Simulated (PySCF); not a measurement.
## Electronic structure of F8Si8 in real space

```yaml
atoms:
  - { symbol: Si, position_ang: [-1.0625, 0.1868, 1.6540] }
  - { symbol: F, position_ang: [-2.0344, 0.8936, 2.7515] }
  - { symbol: Si, position_ang: [-0.9354, 1.6995, -0.3135] }
  - { symbol: F, position_ang: [-1.9843, 2.9182, -0.0664] }
  - { symbol: Si, position_ang: [-1.2493, -0.0055, -1.8712] }
  - { symbol: F, position_ang: [-2.1403, -0.0091, -3.2239] }
  - { symbol: Si, position_ang: [-1.4191, -1.3727, 0.0104] }
  - { symbol: F, position_ang: [-2.1096, -2.8465, 0.0196] }
  - { symbol: Si, position_ang: [1.0431, -1.6565, 0.2457] }
  - { symbol: F, position_ang: [1.3583, -3.2347, 0.4854] }
  - { symbol: Si, position_ang: [1.2494, -0.0024, 1.8761] }
  - { symbol: F, position_ang: [2.1424, -0.0041, 3.2275] }
  - { symbol: Si, position_ang: [1.3130, 1.4653, 0.0648] }
  - { symbol: F, position_ang: [2.6061, 2.3539, -0.3678] }
  - { symbol: Si, position_ang: [1.0439, -0.3359, -1.6271] }
  - { symbol: F, position_ang: [2.1444, -0.0840, -2.7988] }
```

Geometry: PBE0-D3(BJ)/def2-SVP.

Theory: PySCF 2.14.0, PBE0/pcSseg-1, SCF density, gas phase, non-relativistic.

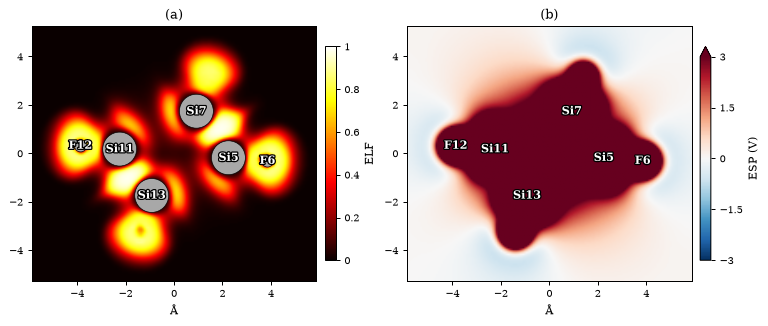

Figure 1. (a) ELF; (b) molecular electrostatic potential on the plane of atoms F6, Si5 and Si7. Grey discs cover the atomic cores in the ELF map.

Question: What does the map show?

Answer:
- The plane passes through Si and F nuclei.
- Si–F (1.62 Å): the ELF peaks at about 0.80 in the valence shell of F, 0.5 Å from its nucleus, and is about 0.50 at the midpoint.
- Si–Si (2.33 Å): the ELF peaks at about 0.95 between the atoms: a shared electron pair.
- The ELF also peaks beside F14, F6, F12 and F8, away from the bonds: lone-pair regions.
- In this plane, outside the dense part of the molecule, the potential is most negative (−0.6 V) near F14, which lies off the plane.

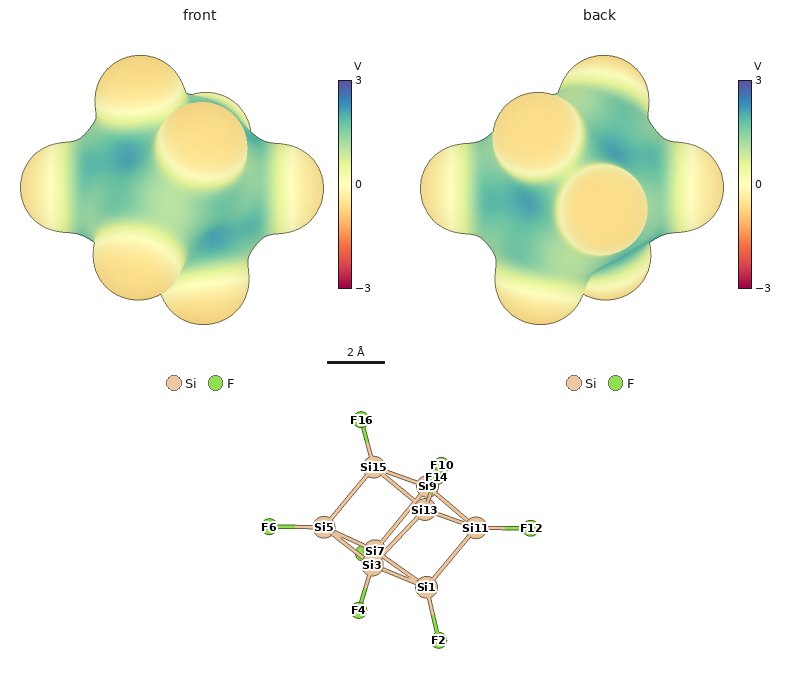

Figure 2. The molecular electrostatic potential painted on the density surface at 0.002 e/bohr³, seen from the front and from behind; the colour scale runs from red (negative) to blue (positive). The bare structure is drawn below in the same view.

Question: Which sites attract a positive test charge, and which a negative one?

Answer: A positive charge is drawn to the negative regions and a negative charge to the positive ones. The most negative region (about −0.6 V, or −14 kcal/mol for a unit charge) lies over the F atoms, the most positive (about +2.1 V, or +48 kcal/mol for a unit charge) over the Si atoms.

Question: What dipole moment does the calculation give?

Answer: Its dipole moment is 0.02 D.

Cost: the PBE0/pcSseg-1 NMR shielding run behind this (16 atoms in its input) took 2.2 min of wall time on 2 threads of Intel Xeon Platinum 8375C, with a peak memory of 3.2 GiB. The host was shared with other jobs, which can slow a run.
